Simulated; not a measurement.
# Calculations on BSiN3H8

**1. Relaxation**

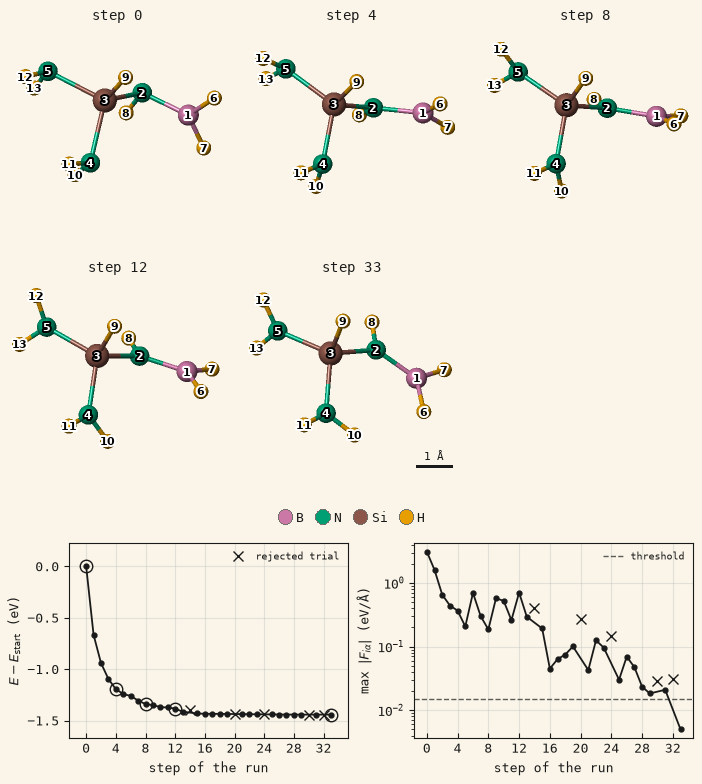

Frames of a relaxation of BSiN3H8, marked on the history of the run. The picture is a ball-and-stick view, seen at a tilt.

The run was meant to prepare an end point of a later path (torsion) calculation, from a guessed geometry; whether the relaxed structure still is that end point isn't judged here.

All numbers below come from an electronic-structure code, RKS CAM-B3LYP-D4/def2-SVP.

Input file:
```yaml
crystal:
  periodic: [false, false, false]
  atoms:
    - { symbol: B, position_ang: [-2.1973, -0.4936, -0.2102] }
    - { symbol: "N", position_ang: [-1.0423, -0.7709, 0.6485] }
    - { symbol: Si, position_ang: [0.183, 0.4723, 0.3109] }
    - { symbol: "N", position_ang: [0.836, 0.363, -1.3804] }
    - { symbol: "N", position_ang: [1.6089, 0.1972, 1.4007] }
    - { symbol: H, position_ang: [-2.8712, 0.5529, -0.0356] }
    - { symbol: H, position_ang: [-2.5716, -1.2082, -1.0504] }
    - { symbol: H, position_ang: [-0.6144, -1.6664, 0.319] }
    - { symbol: H, position_ang: [-0.3323, 1.8294, 0.6111] }
    - { symbol: H, position_ang: [1.2017, -0.5881, -1.4659] }
    - { symbol: H, position_ang: [1.5138, 1.0563, -1.4778] }
    - { symbol: H, position_ang: [2.3478, 0.9243, 1.1844] }
    - { symbol: H, position_ang: [1.9583, -0.7029, 1.1606] }
basis:
  gaussian: { orbitals: def2-SVP }
hamiltonian:
  xc: cam_b3lyp
  dispersion: d4
relax:
  f_tol: 0.015
  max_steps: 40
output:
  orbitals: {}
```

Run as
```bash
dft run input.yaml --threads 2 --pin off --max-ram 3072MiB --backend cpu --events-out ev --progress --plain --runs-dir out
```

> What happens along the run?

H6 moves most after the best rigid fit: 1.89 Å. By element the largest moves are H 1.89 Å, B 0.40 Å, N 0.33 Å, Si 0.25 Å. Near-neighbour distances that change, for instance: Si3–N4 1.816 → 1.715 Å, B1–N2 1.466 → 1.394 Å, N5–H12 1.059 → 1.012 Å, B1–H6 1.257 → 1.212 Å. Bond angles that change, for instance: B1–N2–Si3 107.4° → 129.9°, Si3–N5–H13 105.5° → 123.6°, Si3–N4–H10 105.2° → 120.0°. Over 28 accepted moves (33 points after the start) the energy falls by 1.441 eV. The largest force component goes from 3.1 to 0.005 eV/Å. The line search rejected the trial steps at points 14, 20, 24, 30, 32 of the run, counted from 0. From step 0 to 4: H7 moves most (0.76 Å), energy −1.194 eV. From step 4 to 8: H6 moves most (0.58 Å), energy −0.145 eV. From step 8 to 12: H6 moves most (0.48 Å), energy −0.044 eV. From step 12 to 33: H6 moves most (0.75 Å), energy −0.058 eV.

| step | E − E(0), eV | largest force component, eV/Å | note |
| --- | --- | --- | --- |
| 0 | 0.0000 | 3.1032 |  |
| 1 | -0.6657 | 1.6007 |  |
| 2 | -0.9396 | 0.6545 |  |
| 3 | -1.0945 | 0.4416 |  |
| 4 | -1.1941 | 0.3674 |  |
| 5 | -1.2403 | 0.2071 |  |
| 6 | -1.2592 | 0.6971 |  |
| 7 | -1.3038 | 0.3007 |  |
| 8 | -1.3388 | 0.1859 |  |
| 9 | -1.3479 | 0.5772 |  |
| 10 | -1.3683 | 0.5208 |  |
| 11 | -1.3716 | 0.2602 |  |
| 12 | -1.3829 | 0.7045 |  |
| 14 | -1.3987 | 0.4032 | rejected |
| 15 | -1.4299 | 0.1926 |  |
| 16 | -1.4328 | 0.0450 |  |
| 17 | -1.4334 | 0.0636 |  |
| 18 | -1.4336 | 0.0748 |  |
| 20 | -1.4316 | 0.2674 | rejected |
| 21 | -1.4360 | 0.0427 |  |
| 22 | -1.4371 | 0.1254 |  |
| 23 | -1.4377 | 0.0966 |  |
| 25 | -1.4390 | 0.0302 |  |
| 26 | -1.4400 | 0.0696 |  |
| 27 | -1.4404 | 0.0474 |  |
| 28 | -1.4407 | 0.0234 |  |
| 29 | -1.4409 | 0.0184 |  |
| 31 | -1.4409 | 0.0210 |  |
| 32 | -1.4409 | 0.0305 | rejected |
| 33 | -1.4410 | 0.0050 |  |

**2. Relaxation**

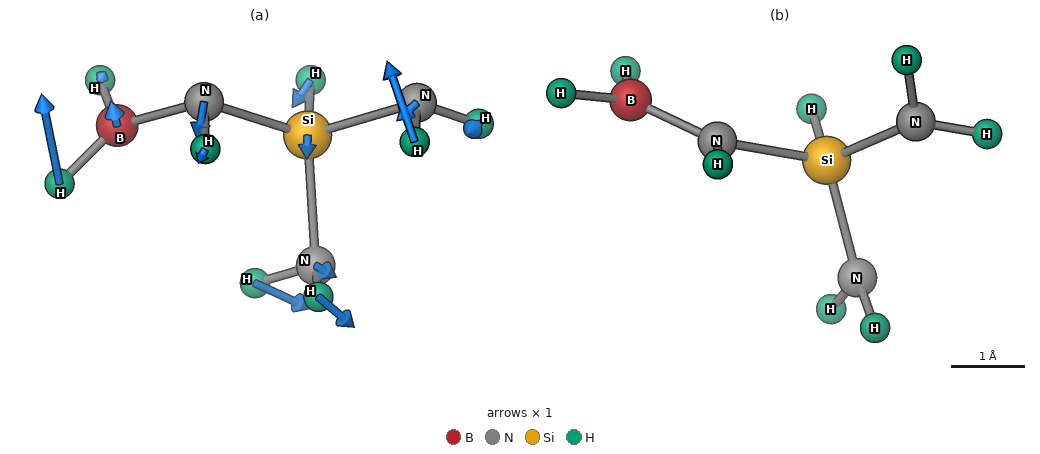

The structure of BSiN$_{3}$H$_{8}$ before (left) and after (right) a relaxation, at one scale. The blue arrows give the displacements, at their true length.

Style: ball-and-stick. Shown at a tilt.

The run was meant to prepare an end point of a later path (torsion) calculation, from a guessed geometry; whether the relaxed structure still is that end point isn't judged here.

The calculation used RKS CAM-B3LYP-D4/def2-SVP.

The input:
```yaml
crystal:
  periodic: [false, false, false]
  atoms:
    - { symbol: B, position_ang: [-2.1973, -0.4936, -0.2102] }
    - { symbol: "N", position_ang: [-1.0423, -0.7709, 0.6485] }
    - { symbol: Si, position_ang: [0.183, 0.4723, 0.3109] }
    - { symbol: "N", position_ang: [0.836, 0.363, -1.3804] }
    - { symbol: "N", position_ang: [1.6089, 0.1972, 1.4007] }
    - { symbol: H, position_ang: [-2.8712, 0.5529, -0.0356] }
    - { symbol: H, position_ang: [-2.5716, -1.2082, -1.0504] }
    - { symbol: H, position_ang: [-0.6144, -1.6664, 0.319] }
    - { symbol: H, position_ang: [-0.3323, 1.8294, 0.6111] }
    - { symbol: H, position_ang: [0.03531, 0.54604, -1.98953] }
    - { symbol: H, position_ang: [1.21911, -0.52634, -1.4893] }
    - { symbol: H, position_ang: [2.3478, 0.9243, 1.1844] }
    - { symbol: H, position_ang: [1.9583, -0.7029, 1.1606] }
basis:
  gaussian: { orbitals: def2-SVP }
hamiltonian:
  xc: cam_b3lyp
  dispersion: d4
relax:
  f_tol: 0.015
  max_steps: 40
```

Run as
```bash
dft run input.yaml --threads 2 --pin off --max-ram 3072MiB --backend cpu --events-out ev --progress --plain --runs-dir out
```

Describe what moved and what it gained.

Answer. The atom that moves furthest after the best rigid fit is H7 (1.41 Å). By element the largest moves are H 1.41 Å, N 0.56 Å, B 0.41 Å, Si 0.35 Å. Among the contacts that change: Si3–N4 1.816 → 1.716 Å, B1–N2 1.466 → 1.397 Å, B1–H6 1.257 → 1.209 Å, N5–H12 1.059 → 1.014 Å. Among the angles between lasting bonds that change: B1–N2–Si3 107.4° → 128.0°, Si3–N4–H10 105.2° → 120.9°, Si3–N5–H13 105.5° → 120.7°. Over 18 accepted moves (20 points after the start) the energy falls by 1.425 eV. The largest force component goes from 2.6 to 0.013 eV/Å. The line search rejected the trial steps at points 12, 14 of the run, counted from 0. The forces were under the threshold at step 15 (counted from 0), but the run went on from there.

**3. Path**

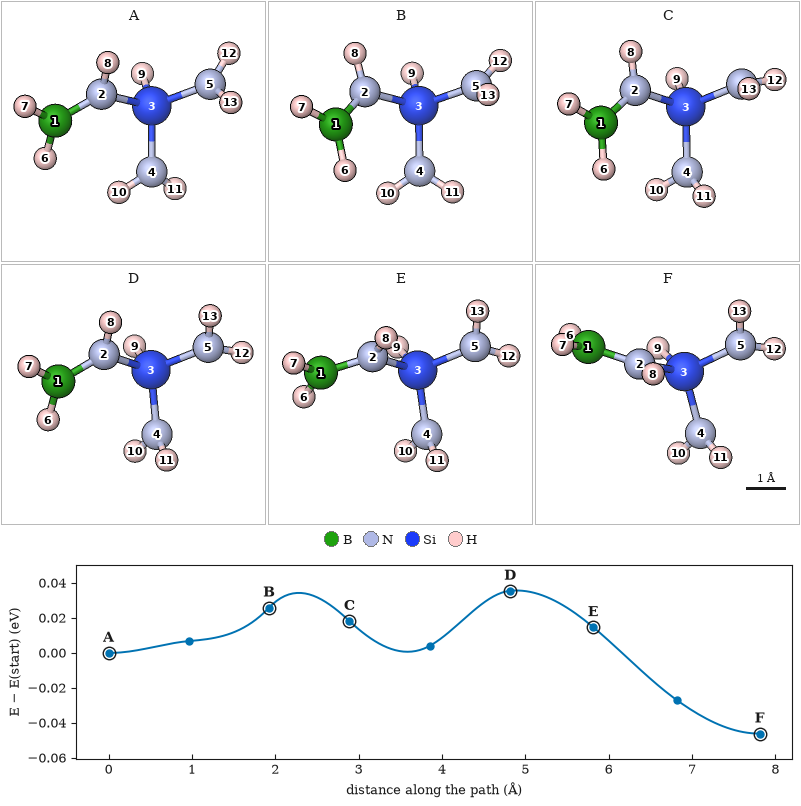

A nudged-elastic-band calculation for BSiN3H8. Images are numbered from 0 (start) to 8 (end). Frames A to F are images 0, 2, 3, 5, 6, 8. The picture is a ball-and-stick view, seen from a free direction.

All numbers below come from an electronic-structure code, RKS CAM-B3LYP-D4/def2-SVP. Set-up: 7 movable images; climbing image; force threshold 0.05 eV/Å; iteration limit 60; starting path by image-dependent pair potential.

### Read off the barrier and say what moves.

The energy climbs by 0.035 eV to image 5 and then falls by 0.082 eV, so the end point sits at −0.046 eV. The profile has 2 maxima (images 2, 5) with a dip at image 4 (0.004 eV), so the process runs in steps. The path has more than one stage, and so few images may leave a stage unresolved. No bond forms or breaks between the ends. Among the angles between lasting bonds that change up to the highest image: N5–Si3–H9 103.8° → 116.1°, N4–Si3–H9 116.6° → 104.7°. The band converged in 53 iterations. The largest component of the band force went from 0.98 to 0.042 eV/Å. The climbing image converged on the top of the path. Its vibrational analysis gives one imaginary mode (95i cm⁻¹), as a transition state must have.

Wall time of the runs: CAM-B3LYP-D4/def2-SVP relaxation (2 runs, 13 atoms), 45 to 77 s each; CAM-B3LYP-D4/def2-SVP vibrational analysis, 1.9 min; CAM-B3LYP-D4/def2-SVP path search (13 atoms), 13 min. They ran on 2 threads of AMD EPYC 9R14 (Zen 4). Each time covers all that its run computed. The hosts were shared, and the program was a development build.
